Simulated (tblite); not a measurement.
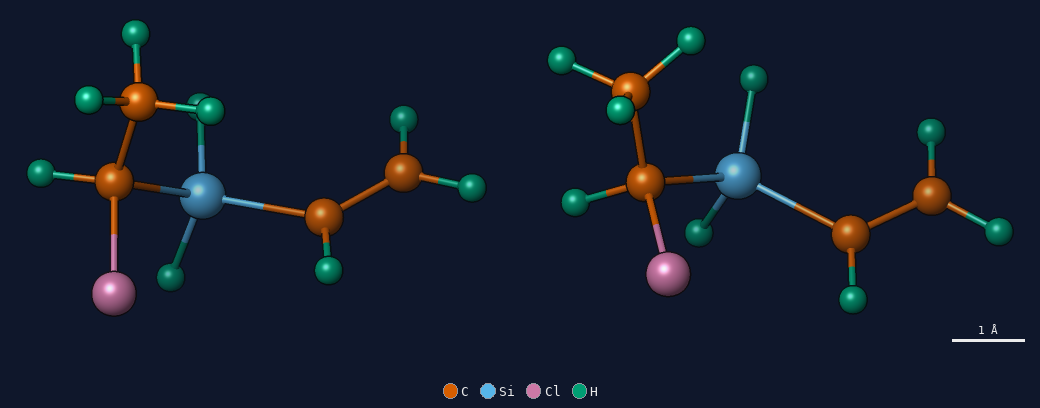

Two geometries of C4H9ClSi, drawn at one scale. One is the start of a relaxation, the other its converged end. The picture is a ball-and-stick view, seen at a tilt.

Theory: GFN2-xTB geometry optimisation, gas phase (tblite). 

> Which geometry has the lower energy?

The left one is the relaxed one. After 115 geometry steps the energy has fallen by 0.517 eV. The atom that moves furthest after the best rigid fit is an H atom (1.37 Å). By element the largest moves are H 1.37 Å, Cl 0.70 Å, Si 0.43 Å, C 0.43 Å. Among the contacts that change: C–Si 1.849 → 1.921 Å, C–Si 1.829 → 1.880 Å, C–H 1.131 → 1.091 Å, C–H 1.108 → 1.084 Å. Bond angles that change, for instance: C–Si–C 114.3° → 107.3°, C–C–Si 118.0° → 125.1°, C–Si–H 105.0° → 111.5°. Among other motions, groups turn about C–C by about 45°, C–Si by about 40°.

Run time: the GFN2-xTB geometry optimisation behind this (15 atoms in its input) needed 0.65 s on one thread of Arm Neoverse V2, with a peak memory of 0.18 GiB. The host was shared, so the time is rough.
